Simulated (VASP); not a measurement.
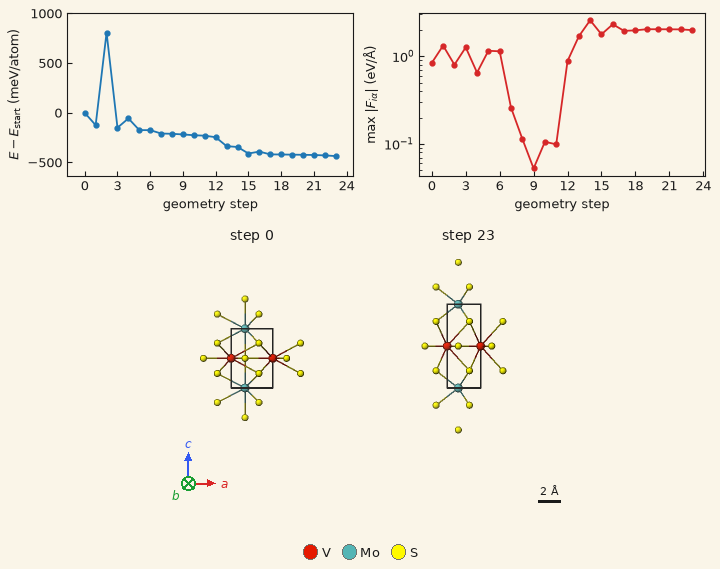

First and last geometry of a relaxation of solid VMoS3 (a generated structure, set up in P-6m2), with the history of the run. Style: ball-and-stick. Shown: the cell of the calculation, along the b axis.

The run lets cell and atoms move.

Method: Kohn-Sham DFT of a periodic cell, PBE, VASP PAW PBE potentials, recommended in VASP 6.6.1.

The input:
```
  ALGO = Fast
  EDIFF = 1E-4
  EDIFFG = -0.08
  ENCUT = 520
  GGA = PE
  IBRION = 2
  ISIF = 3
  ISMEAR = 0
  ISPIN = 2
  LASPH = True
  LCHARG = False
  LMAXMIX = 4
  LORBIT = 11
  LREAL = False
  LWAVE = False
  MAGMOM = 2 1 0 0 0
  NELM = 60
  NSW = 24
  PREC = Normal
  SIGMA = 0.15
```

Launched with:
```bash
cat potpaw_PBE.64/V_sv/POTCAR potpaw_PBE.64/Mo_sv/POTCAR potpaw_PBE.64/S/POTCAR > POTCAR
mpirun -np 1 vasp_std > vasp.out
```

### Read the history and describe the run.

The relaxation stopped without meeting its thresholds, so the last structure isn't shown to be converged. The energy falls by 435 meV per atom in 23 geometry steps. The largest force component goes from 0.84 to 2 eV/Å. The pressure goes from −7.06 to 2.93 GPa. The largest moves relative to the cell, 0.30 Å, are those of S atoms. Mo and V stay in place. The drawn cell changes as follows: a = b 4.439 → 3.564 Å (−19.7 %), c 5.481 → 7.740 Å (+41.2 %); the volume changes by −9.0 %. Some distances before and after: S–S 2.798 → 4.555 Å, Mo–S 2.740 → 3.870 Å, S–V 2.563 → 2.057 Å, S–S 2.683 → 3.185 Å. Near contacts open, among them: Mo–S (2.74 → 3.87 Å). Bond angles that change, for instance: V–S–V 99.0° → 71.0°, V–S–Mo 80.4° → 100.9°, S–Mo–S 55.3° → 75.5°. The space group stays P-6m2 (No. 187). At step 2 the optimiser overshot: the energy rose above the start, and later steps came back. It ran on 1 thread of Intel(R) Xeon(R) 6975P-C (Granite Rapids) (shared host).

| step | E − E(0), meV/atom | largest force component, eV/Å | pressure, GPa | volume, Å³/atom |
| --- | --- | --- | --- | --- |
| 0 | 0.00 | 0.8406 | -7.06 | 18.708 |
| 1 | -123.93 | 1.3218 | -7.04 | 16.552 |
| 2 | 807.61 | 0.8005 | 94.77 | 10.977 |
| 3 | -149.94 | 1.2615 | -5.73 | 15.756 |
| 4 | -56.02 | 0.6505 | 25.55 | 13.243 |
| 5 | -174.07 | 1.1534 | 2.18 | 14.971 |
| 6 | -174.44 | 1.1378 | 2.95 | 14.884 |
| 7 | -208.31 | 0.2601 | 4.50 | 14.891 |
| 8 | -211.12 | 0.1146 | 5.78 | 14.887 |
| 9 | -217.55 | 0.0526 | -4.44 | 16.410 |
| 10 | -225.53 | 0.1058 | -0.61 | 15.719 |
| 11 | -230.17 | 0.0989 | -0.13 | 15.824 |
| 12 | -245.69 | 0.8814 | 0.73 | 16.104 |
| 13 | -335.63 | 1.6868 | 3.00 | 16.516 |
| 14 | -343.77 | 2.5708 | 7.86 | 16.797 |
| 15 | -409.48 | 1.7762 | 3.26 | 16.715 |
| 16 | -390.34 | 2.3108 | 5.63 | 16.798 |
| 17 | -418.49 | 1.9448 | 3.80 | 16.763 |
| 18 | -419.45 | 1.9723 | 3.75 | 16.792 |
| 19 | -421.02 | 2.0314 | 3.60 | 16.876 |
| 20 | -422.63 | 2.0299 | 3.68 | 16.893 |
| 21 | -424.57 | 2.0265 | 3.59 | 16.911 |
| 22 | -428.61 | 2.0218 | 3.34 | 16.949 |
| 23 | -435.41 | 1.9855 | 2.93 | 17.024 |

Limits of the set-up: only the magnetic order of this start and cell was tried (total moment 0.1 μB per cell).

Time and hardware: the PBE cell relaxation behind this (5 atoms in its input) lasted 6.1 min of wall time on one MPI rank of Intel Xeon 6975P-C (Granite Rapids). The machine was shared with other jobs.
